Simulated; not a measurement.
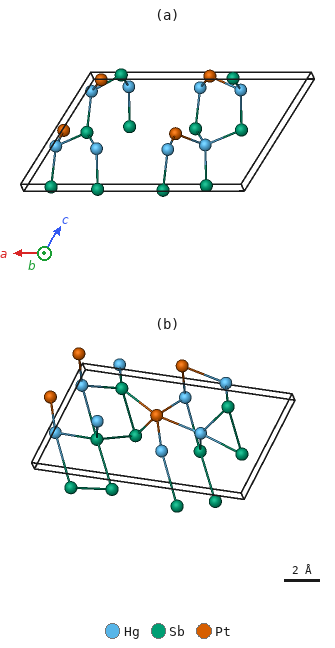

The structure of a crystal of Hg₂Sb₂Pt (built on the Ge2N2O-9 type type) before (top) and after (bottom) a relaxation, at one scale.

A ball-and-stick model of the conventional cell (2 times the calculation's cell), seen from a free direction. Lengths and directions refer to the drawn axes.

Level of theory: DFT, PBEsol, plane waves, PAW.

The input:
```yaml
crystal:
  lattice:
    - [6.42451663, -3.48782013, 0.0]
    - [6.42451663, 3.48782013, 0.0]
    - [-4.08476987, 0.0, 6.52812034]
  atoms:
    - { symbol: Hg, position: [0.548215, 0.377031, 0.367184] }
    - { symbol: Hg, position: [0.377031, 0.548215, 0.867184] }
    - { symbol: Hg, position: [0.863809, 0.713277, 0.3761] }
    - { symbol: Hg, position: [0.713277, 0.863809, 0.8761] }
    - { symbol: Sb, position: [0.258455, 0.476726, 0.50154] }
    - { symbol: Sb, position: [0.476726, 0.258455, 0.00154] }
    - { symbol: Sb, position: [0.646405, 0.693188, 0.515931] }
    - { symbol: Sb, position: [0.693188, 0.646405, 0.015931] }
    - { symbol: Pt, position: [0.849404, 0.073689, 0.489246] }
    - { symbol: Pt, position: [0.073689, 0.849404, 0.989246] }
kpoints:
  mp_grid: { grid: [4, 4, 4] }
hamiltonian:
  xc: pbesol
scf:
  occupations: { method: fermi_dirac, width: 0.03 }
relax:
  f_tol: 0.01
  cell: {}
  max_steps: 120
```

Run as
```bash
dft run input.yaml --threads 4 --pin off --max-ram 4608MiB --backend cpu --events-out ev --progress --plain --runs-dir out
```

Summarise the run.

The run was cut off at its time limit before the relaxation converged, so the last structure is only a point on the way. The energy falls by 1989 meV per atom in 19 geometry steps. Largest force component: 3.6 eV/Å at the start, 0.26 eV/Å at the end. The pressure goes from 30.11 to 0.05 GPa. The largest moves relative to the cell, 1.54 Å, are those of Pt9 and Pt10. Pt10 goes along [2 2 3]. By element the largest moves are Pt 1.54 Å, Sb 1.37 Å, Hg 1.25 Å. Cell: a 12.849 → 12.342 Å (−3.9 %), b 6.976 → 6.385 Å (−8.5 %), c 7.701 → 6.502 Å (−15.6 %), β 122.0° → 108.8°. Volume −17.1 %. Among the contacts that change: Sb5–Pt10 4.830 → 2.602 Å, Sb7–Pt9 4.846 → 2.632 Å, Hg3–Sb6 5.442 → 3.240 Å, Hg3–Sb8 2.380 → 4.405 Å. New bonds form, among them: Hg1–Pt10 (4.68 → 2.73 Å), Hg2–Pt9 (4.68 → 2.73 Å), Hg3–Sb6 (5.44 → 3.24 Å), Hg4–Sb5 (5.44 → 3.24 Å). Bonds break, among them: Hg3–Sb8 (2.38 → 4.41 Å), Hg4–Sb7 (2.38 → 4.41 Å). Among the angles between lasting bonds that change: Hg2–Pt10–Hg4 125.0° → 65.2°, Hg2–Sb5–Hg3 112.1° → 56.8°, Sb8–Hg4–Pt10 112.5° → 167.3°. The space group stays Cc (No. 9). Cost: 5.7 min on 4 threads of Arm Neoverse V2, with other jobs on the host, peak memory 1.3 GiB.
